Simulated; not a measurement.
# Hf5Br: a trial structure relaxed

Aim: relax a trial structure of Hf5Br and see where it ends.

Program: an electronic-structure code. Level of theory: DFT PBE, scalar-relativistic, plane waves, PAW. These are calculated values, not measurements.

### 1 The structure to begin with

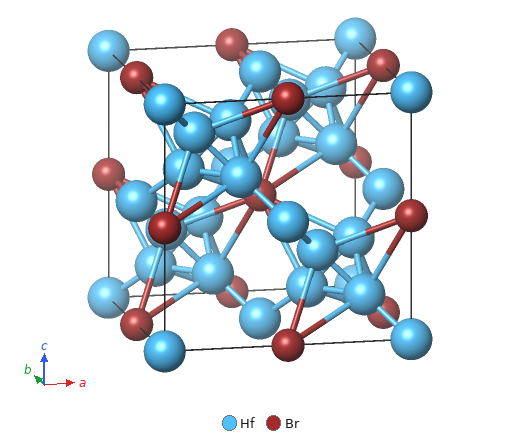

The starting structure, seen slightly off an axis (hafnium blue, bromine red). Atoms on the faces are drawn again on the opposite ones. The cell drawn here is the conventional one.

As a file:

```
Hf Br
1.0
     0.00000    4.05702    4.05702
     4.05702    0.00000    4.05702
     4.05702    4.05702    0.00000
Hf Br
5 1
Direct
  0.00000 0.00000 0.00000
  0.15553 0.15553 0.15553
  0.15553 0.15553 0.53341
  0.15553 0.53341 0.15553
  0.53341 0.15553 0.15553
  0.50000 0.50000 0.50000
```

A structure generator made this guess: random cell by space group and Wyckoff sites (F-43m, No. 216). Lengths come from tabulated atomic sizes and are only a guess.

### 2 Probe: one point on a coarse mesh

input.yaml

```yaml
crystal:
  lattice:
    - [0.0, 4.05701891, 4.05701891]
    - [4.05701891, 0.0, 4.05701891]
    - [4.05701891, 4.05701891, 0.0]
  atoms:
    - { symbol: Hf, position: [0.0, 0.0, 0.0] }
    - { symbol: Hf, position: [0.15553135, 0.15553135, 0.15553135] }
    - { symbol: Hf, position: [0.15553135, 0.15553135, 0.53340596] }
    - { symbol: Hf, position: [0.15553135, 0.53340596, 0.15553135] }
    - { symbol: Hf, position: [0.53340596, 0.15553135, 0.15553135] }
    - { symbol: Br, position: [0.5, 0.5, 0.5] }
basis:
  ecutwfc: 420
kpoints:
  mp_grid: { grid: [4, 4, 4] }
hamiltonian:
  xc: pbe
scf:
  occupations: { method: gaussian, width: 0.1 }
  lower_state_search: "off"
output:
  forces: true
  stress: true
  eigenvalues: true
```

Started as:

```sh
dft run input.yaml --threads 1 --pin off --max-ram 2560MiB --backend cpu --events-out ev --progress --plain --runs-dir out
```

Standard output, shortened:

```text
[...]
SCF converged after 10 iterations
Free energy (F): -81359.333831 eV
[...]
E sigma→0 (E₀):  -81359.305724 eV
Entropy (-TS):   -0.056215 eV (-9.369 meV/atom)
Fermi energy:    17.183896 eV
[...]
--- Forces (eV/Å), atoms counted from 1 ---
  atom   1  Hf    -0.00000000     0.00000000     0.00000000
  atom   2  Hf    -8.40807826    -8.40807826    -8.40807826
  atom   3  Hf     8.40807826     8.40807826    -8.40807826
  atom   4  Hf     8.40807826    -8.40807826     8.40807826
  atom   5  Hf    -8.40807826     8.40807826     8.40807826
  atom   6  Br     0.00000000    -0.00000000     0.00000000
[...]
--- Stress (GPa, compression-positive) ---
       69.211943       0.000000       0.000000
        0.000000      69.211943      -0.000000
        0.000000      -0.000000      69.211943
  P = ⅓ Tr σ = 69.2119 GPa (692.119 kbar)
--- Band table (eV; the first three rows and the last of 8) ---
[...]
```

Run time: 11 s. Hardware: 1 thread of Arm Neoverse V1, shared host; peak memory 0.39 GiB.

From the probe: pressure 69.2 GPa, largest force 14.56 eV/Å, gap on this mesh none (metal). A cheap, loose relaxation comes first.

### 3 Coarse relaxation

input.yaml, as its differences from that of step 2:

```diff
@@ -25 +25,6 @@
   eigenvalues: true
+relax:
+  adjacent_minimum: "off"
+  f_tol: 0.04
+  max_steps: 70
+  cell: { stress_tol: 0.4 }
```

Started as:

```sh
dft run input.yaml --threads 1 --pin off --max-ram 2560MiB --backend cpu --events-out ev --progress --plain --runs-dir out
```

Standard output:

```text
Warning: RAYON_NUM_THREADS=1 ignored (pool sized by the plan → 1); use --threads N
Engine: dft, aarch64-unknown-linux-gnu
Pseudopotentials: kind: paw
Pseudopotential: Hf, paw, valence charge 26, recommended cutoff 420 eV (normal), Hf.paw
Pseudopotential: Br, paw, valence charge 7, recommended cutoff 420 eV (normal), Br.paw
Functional definition: PBE
  parameter kappa = 0.804
  parameter beta = 0.06672455060314922
  exchange = pbe_x(kappa = kappa, mu = beta*pi^2/3)
  correlation = pbe_c(beta = beta)
Crystal: 6 atoms, lattice volume = 133.552 Å³
Basis set: ecut = 420 eV, 2637 PW (Γ), exchange–correlation on 80×80×80 points (8 copies of the dense FFT grid, shifted against one another)
Bands: 83, of which v1, the nominal top of the filled ones, is band 69 counted from 1 (68 counted from 0)
Symmetry: 24 space group operations
Space group: F-43m (ITA 216), of the structure as read, at distance tolerance 5.1e-5 Å
k-points: 8 of 64 (time reversal used)
Non-local potential: Hf, projectors of the file, l = 0: 3, l = 1: 2, l = 2: 2, l = 3: 3
Non-local potential: Br, projectors of the file, l = 0: 2, l = 1: 2, l = 2: 2
PAW form: soft (Blöchl's): semilocal exchange-correlation on the pseudo side does not see the compensation charge
PAW one-centre angular grid: Hf, 590 points (default); XC on 64 Gauss nodes
PAW one-centre angular grid: Br, 110 points (default); XC on 64 Gauss nodes
Initial density: superposition of atomic densities (neutral atoms: chi_scale 0, normalization atom), corrected by the library's trained network
Initial wavefunctions: pseudopotential atomic-orbital guess
Functional: x = pbe(κ = 0.804, μ = 0.2195149727645171), c = pbe(β = 0.06672455060314922)
SCF iter   1: F=—  HF=-81359.526335 eV  |F-HF|=—  |Δ(HF+E_count)|=         —  Δρ=2.31e-2  dr2=4.87e-1  ethr=1.77e-3  ⟨swp⟩=5.1  Hψ=2654  notcnv=0  defer=6
preconditioner: auto → LDOS  [metal: Δε(μ)=0.034 eV  Ē_g=17.362 eV  σ=0.100 eV  W_gap=0.19  n_scr=58 (ndim 8)  ℏωp=36.2 eV  f_vac=0.146  D(μ)=12.22/eV (n_scr^D=168)  β→1.0]
SCF iter   2: F=—  HF=-81359.335200 eV  |F-HF|=—  |Δ(HF+E_count)|=   1.91e-1  Δρ=9.24e-3  dr2=6.20e-2  ethr=3.55e-4  ⟨swp⟩=2.0  Hψ=1376  notcnv=0  defer=52
SCF iter   3: F=—  HF=-81359.353299 eV  |F-HF|=—  |Δ(HF+E_count)|=   1.81e-2  Δρ=4.93e-3  dr2=4.09e-2  ethr=4.52e-5  ⟨swp⟩=3.0  Hψ=1332  notcnv=0  defer=52
SCF iter   4: F=—  HF=-81359.332573 eV  |F-HF|=—  |Δ(HF+E_count)|=   2.07e-2  Δρ=2.34e-3  dr2=1.02e-2  ethr=2.98e-5  ⟨swp⟩=2.0  Hψ=1139  notcnv=0  defer=52
SCF iter   5: F=—  HF=-81359.333662 eV  |F-HF|=—  |Δ(HF+E_count)|=   1.09e-3  Δρ=1.04e-3  dr2=1.01e-3  ethr=7.46e-6  ⟨swp⟩=2.0  Hψ=1092  notcnv=0  defer=52
SCF iter   6: F=—  HF=-81359.333745 eV  |F-HF|=—  |Δ(HF+E_count)|=   8.29e-5  Δρ=3.22e-4  dr2=1.76e-4  ethr=7.40e-7  ⟨swp⟩=2.2  Hψ=1167  notcnv=0  defer=52
SCF iter   7: F=—  HF=-81359.333830 eV  |F-HF|=—  |Δ(HF+E_count)|=   8.50e-5  Δρ=1.08e-4  dr2=1.00e-5  ethr=1.28e-7  ⟨swp⟩=2.0  Hψ=1061  notcnv=0  defer=52
SCF iter   8: F=—  HF=-81359.333830 eV  |F-HF|=—  |Δ(HF+E_count)|=   4.88e-7  Δρ=4.54e-5  dr2=4.02e-6  ethr=7.30e-9  ⟨swp⟩=3.0  Hψ=1360  notcnv=0  defer=52
SCF iter   9: F=—  HF=-81359.333831 eV  |F-HF|=—  |Δ(HF+E_count)|=   8.78e-7  Δρ=1.64e-5  dr2=5.33e-7  ethr=2.93e-9  ⟨swp⟩=2.1  Hψ=901  notcnv=0  defer=52
SCF iter  10: F=-81359.333831 eV  HF=-81359.333831 eV  |F-HF|=7.57e-10  |Δ(HF+E_count)|=   1.55e-7  Δρ=4.60e-6  dr2=2.93e-8  ethr=7.30e-11  ⟨swp⟩=12.2  Hψ=3693  notcnv=0
SCF 1 converged in 10 iterations: F = -81359.333831 eV  dr2 = 2.93e-8
relax step   1: F+E_penalty+E_count = -81359.33383134 eV  Δ(F+E_penalty+E_count) = +0.000e0 eV  max|allowed force component| = 8.408e0 eV/Å  Δτ_max = 0.0000 Å  P = +69.212 GPa  Ω = 133.552 Å³  (10 SCF iters, dr2 threshold 1.00e-7 eV, accepted)
[... from here on, the SCF cycles and remarks between the steps are left out ...]
relax step   2: F+E_penalty+E_count = -81369.07294947 eV  Δ(F+E_penalty+E_count) = -9.739e0 eV  max|allowed force component| = 2.036e0 eV/Å  Δτ_max = 0.0980 Å  P = +37.148 GPa  Ω = 154.044 Å³  energy of the carried Pulay correction = -4.300e-2 eV  (10 SCF iters, dr2 threshold 6.00e-7 eV, accepted)
relax step   3: F+E_penalty+E_count = -81373.20960566 eV  Δ(F+E_penalty+E_count) = -4.137e0 eV  max|allowed force component| = 9.347e-1 eV/Å  Δτ_max = 0.0269 Å  P = +19.815 GPa  Ω = 176.559 Å³  energy of the carried Pulay correction = -8.376e-2 eV  (10 SCF iters, dr2 threshold 6.00e-7 eV, accepted)
relax step   4: F+E_penalty+E_count = -81375.39838495 eV  Δ(F+E_penalty+E_count) = -2.189e0 eV  max|allowed force component| = 4.633e-1 eV/Å  Δτ_max = 0.0133 Å  P = +8.259 GPa  Ω = 201.806 Å³  energy of the carried Pulay correction = -1.231e-1 eV  (9 SCF iters, dr2 threshold 6.00e-7 eV, accepted)
relax step   5: F+E_penalty+E_count = -81375.95587871 eV  Δ(F+E_penalty+E_count) = -5.575e-1 eV  max|allowed force component| = 6.721e-2 eV/Å  Δτ_max = 0.0128 Å  P = -0.259 GPa  Ω = 224.795 Å³  energy of the carried Pulay correction = -1.542e-1 eV  (9 SCF iters, dr2 threshold 6.00e-7 eV, accepted)
relax step   6: F+E_penalty+E_count = -81375.95786951 eV  Δ(F+E_penalty+E_count) = -1.991e-3 eV  max|allowed force component| = 5.870e-2 eV/Å  Δτ_max = 0.0009 Å  P = -0.029 GPa  Ω = 224.104 Å³  energy of the carried Pulay correction = -1.534e-1 eV  (6 SCF iters, dr2 threshold 2.82e-7 eV, accepted)
relax step   7: F+E_penalty+E_count = -81375.95916392 eV  Δ(F+E_penalty+E_count) = -1.294e-3 eV  max|allowed force component| = 7.430e-4 eV/Å  Δτ_max = 0.0041 Å  P = +0.008 GPa  Ω = 223.894 Å³  energy of the carried Pulay correction = -1.531e-1 eV  (7 SCF iters, dr2 threshold 2.15e-7 eV, accepted)
relax step   8: F+E_penalty+E_count = -81376.50056138 eV  Δ(F+E_penalty+E_count) = -5.414e-1 eV  max|allowed force component| = 1.029e-2 eV/Å  Δτ_max = 0.0000 Å  P = +3.752 GPa  Ω = 223.894 Å³  stress off target by 3.75e0 GPa  SCF on the basis re-selected at this cell (its energy is not comparable with the rows above)  (9 SCF iters)
relax step   9: F+E_penalty+E_count = -81376.69008596 eV  Δ(F+E_penalty+E_count) = -1.895e-1 eV  max|allowed force component| = 1.159e-2 eV/Å  Δτ_max = 0.0047 Å  P = +1.836 GPa  Ω = 235.064 Å³  energy of the carried Pulay correction = -2.334e-3 eV  (8 SCF iters, dr2 threshold 6.00e-7 eV, accepted)
relax step  10: F+E_penalty+E_count = -81376.74402299 eV  Δ(F+E_penalty+E_count) = -5.394e-2 eV  max|allowed force component| = 9.342e-2 eV/Å  Δτ_max = 0.0101 Å  P = -0.831 GPa  Ω = 257.751 Å³  energy of the carried Pulay correction = -7.810e-3 eV  (9 SCF iters, dr2 threshold 6.00e-7 eV, accepted)
relax step  11: F+E_penalty+E_count = -81376.76719190 eV  Δ(F+E_penalty+E_count) = -2.317e-2 eV  max|allowed force component| = 1.867e-2 eV/Å  Δτ_max = 0.0019 Å  P = -0.094 GPa  Ω = 250.806 Å³  energy of the carried Pulay correction = -6.030e-3 eV  (7 SCF iters, dr2 threshold 6.00e-7 eV, accepted)
relax step  12: F+E_penalty+E_count = -81376.77181294 eV  Δ(F+E_penalty+E_count) = -4.621e-3 eV  max|allowed force component| = 1.746e-2 eV/Å  Δτ_max = 0.0000 Å  P = -0.107 GPa  Ω = 250.806 Å³  stress off target by 1.07e-1 GPa  SCF on the basis re-selected at this cell (its energy is not comparable with the rows above)  (6 SCF iters)
basis re-selected at this cell: Δ(F+E_penalty+E_count) = -4.621e-3 eV, ΔP = -0.013 GPa vs the last step (what re-selecting the basis moved, of the pressure what is left beyond the Pulay correction that the steps carried, after the strain that the cell walked since its last selection, with what the two solves' SCF thresholds leave and, on support functions, any second-order correction that the steps lacked; it is no measure of the basis error at this ecutwfc). This SCF's stress stands 1.07e-1 GPa from its target on what of the cell is left free (relax.cell.stress_tol is 4.00e-1 GPa) and its largest allowed force component is 1.75e-2 eV/Å (relax.f_tol is 4.00e-2 eV/Å): within both
SCF converged after 6 iterations
Free energy (F): -81376.771813 eV
Harris-Foulkes:  -81376.771813 eV  (|F-HF|=6.40e-10)
Internal energy: -81376.732708 eV  (E = F + TS)
E sigma→0 (E₀):  -81376.752261 eV
Entropy (-TS):   -0.039105 eV (-6.517 meV/atom)
Fermi energy:    7.550471 eV
--- Per-component energies (eV) ---
  E_band       = -1436.927556
  E_kinetic    = 2263.516923
  E_local      = -44088.013403  (includes V_loc(G=0)·N_el)
  E_nonlocal   = -6150.770166
  E_hartree    = 20437.252242
  E_xc         = -1759.184163
  E_vxc        = -1426.406699  (∫ρ·V_xc dr)
  E_paw        = -36888.364774  (= ΣΔE_a)
  E_vpaw       = 7090.247601  (= ΣTr[D̂ρ^β])
  E_aug_tail   = -0.000006  (compensation charges beyond the density's cutoff)
  E_ewald      = -15191.169361
  E_smearing   = -0.039105  (= −TS)
  E_closure    = 0.000000  (closes the sum)
  Σ components = -81376.771813   (vs F -81376.771813, Δ=0.00e0)
--- Forces (eV/Å), atoms counted from 1 ---
  atom   1  Hf     0.00000000    -0.00000000     0.00000000
  atom   2  Hf     0.01745792     0.01745792     0.01745792
  atom   3  Hf    -0.01745792    -0.01745792     0.01745792
  atom   4  Hf    -0.01745792     0.01745792    -0.01745792
  atom   5  Hf     0.01745792    -0.01745792    -0.01745792
  atom   6  Br     0.00000000    -0.00000000     0.00000000
  max |Σ_I F_I| component: 6.82e-17 eV/Å
--- Stress (GPa, compression-positive) ---
       -0.107311       0.000000       0.000000
        0.000000      -0.107311      -0.000000
        0.000000       0.000000      -0.107311
  P = ⅓ Tr σ = -0.1073 GPa (-1.073 kbar)
--- Band table (eV; the first three rows and the last of 8) ---
  k-point 0: bands = ["-55.0018", "-54.9426", "-54.9426", "-54.9426", "-53.2949", "-23.9693", "-23.9693", "-23.9693", "-23.8944", "-23.7858", "-23.7858", "-23.5700", "-23.5700", "-23.5700", "-23.5606", "-23.5606", "-23.5606", "-21.7652", "-21.7652", "-21.7652", "-6.7437", "-5.0480", "-5.0426", "-5.0426", "-5.0426", "-5.0372", "-5.0372", "-5.0372", "-5.0308", "-4.9335", "-4.9335", "-4.9335", "-4.9279", "-4.9279", "-4.9113", "-4.8998", "-4.8998", "-4.8998", "-4.8973", "-4.8973", "-4.8973", "-4.8844", "-4.8844", "-4.8636", "-4.8636", "-4.8636", "-4.8545", "-4.8545", "-4.8545", "-3.3615", "-3.3413", "-3.3413", "-3.3413", "-3.3275", "-3.3275", "-3.3275", "2.7212", "4.8789", "4.8789", "4.8789", "5.9639", "5.9639", "5.9639", "6.2126", "6.2126", "6.3357", "7.2367", "7.2367", "7.2367", "8.3015", "8.4926", "8.4926", "8.4926", "8.8859", "8.8859", "9.4603", "9.4603", "9.4603", "10.1985", "10.1985", "10.1985", "10.9023", "10.9023"]
[... 3 lines left out ...]
--- Relaxed structure (10 steps of the walk, 10 accepted, 2 SCFs on fresh bases) ---
  F+E_penalty+E_count = -81376.77181294 eV   max|allowed force component| = 1.746e-2 eV/Å   (the final SCF, on the basis selected at the relaxed cell)
  cell:  # Å, volume = 250.8060 Å³
    - [-5.2839380011692224e-33, 5.005367317668739, 5.005367317668739]
    - [5.005367317668739, -8.79250175225866e-33, 5.005367317668739]
    - [5.005367317668739, 5.005367317668739, 3.234937722035198e-33]
  atoms:
    - { symbol: Hf, position: [-2.5092970687346953e-17, -2.577443547742309e-17, -2.5551734565633497e-17] }
    - { symbol: Hf, position: [0.1456169303898957, 0.1456169303898957, 0.1456169303898957] }
    - { symbol: Hf, position: [0.1456169303898957, 0.1456169303898957, 0.5631492088303127] }
    - { symbol: Hf, position: [0.1456169303898957, 0.5631492088303127, 0.1456169303898957] }
    - { symbol: Hf, position: [0.5631492088303127, 0.1456169303898957, 0.1456169303898957] }
    - { symbol: Br, position: [0.5, 0.5, 0.5] }
```

It took 2.9 min on 1 thread of Arm Neoverse V1, shared host; peak memory 0.51 GiB.

The steps of the relaxation:

| step | E - E(step 1) (eV/cell) | largest force component (eV/Å) | pressure (GPa) | volume (Å³) |
| --- | --- | --- | --- | --- |
| 1 | 0.0000 | 8.4081 | 69.21 | 133.55 |
| 2 | -9.7391 | 2.0362 | 37.15 | 154.04 |
| 3 | -13.8758 | 0.9347 | 19.82 | 176.56 |
| 4 | -16.0646 | 0.4633 | 8.26 | 201.81 |
| 5 | -16.6220 | 0.0672 | -0.26 | 224.80 |
| 6 | -16.6240 | 0.0587 | -0.03 | 224.10 |
| 7 | -16.6253 | 0.0007 | 0.01 | 223.89 |
| 8 | -17.1667 | 0.0103 | 3.75 | 223.89 |
| 9 | -17.3563 | 0.0116 | 1.84 | 235.06 |
| 10 | -17.4102 | 0.0934 | -0.83 | 257.75 |
| 11 | -17.4334 | 0.0187 | -0.09 | 250.81 |
| 12 | -17.4380 | 0.0175 | -0.11 | 250.81 |

Step 1 is the start. Steps 8, 12 each repeat the geometry before them on a plane-wave basis chosen anew, so the energy can jump there without any move.

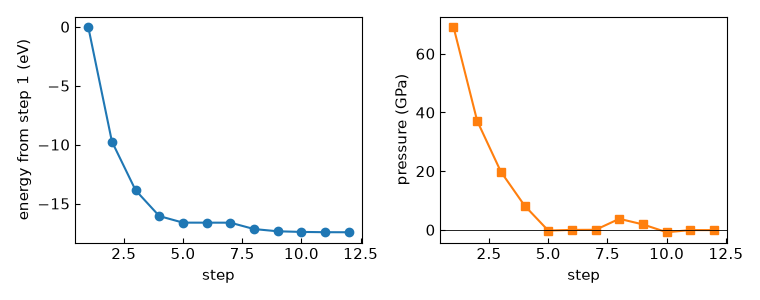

Energy and pressure along the relaxation.

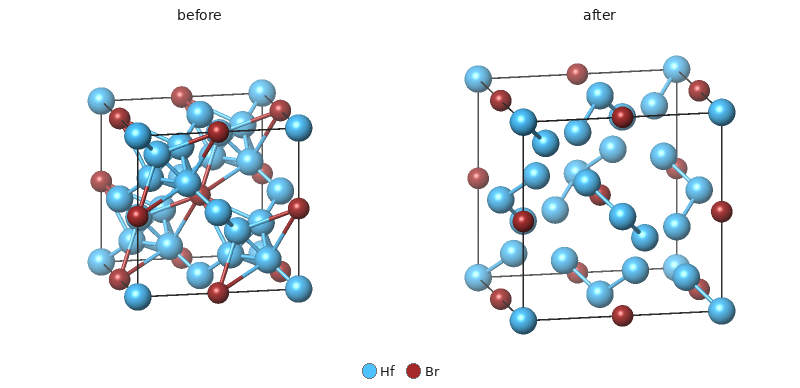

Before and after, at one scale.

Lengths and angles in the start's conventional setting:

|  | before | after | change |
| --- | --- | --- | --- |
| a (Å) | 8.114 | 10.011 | +23.4 % |
| b (Å) | 8.114 | 10.011 | +23.4 % |
| c (Å) | 8.114 | 10.011 | +23.4 % |
| volume (Å³/atom) | 22.26 | 41.80 | +87.8 % |
| shortest distance (Å) | 2.168 | 2.525 | +16.5 % |
| space group (0.01 Å) | F-43m | F-43m | same |

Forces and stress were held to the start's 24 operations: a distortion of lower symmetry was not tested.

[end of part 1 of 3]
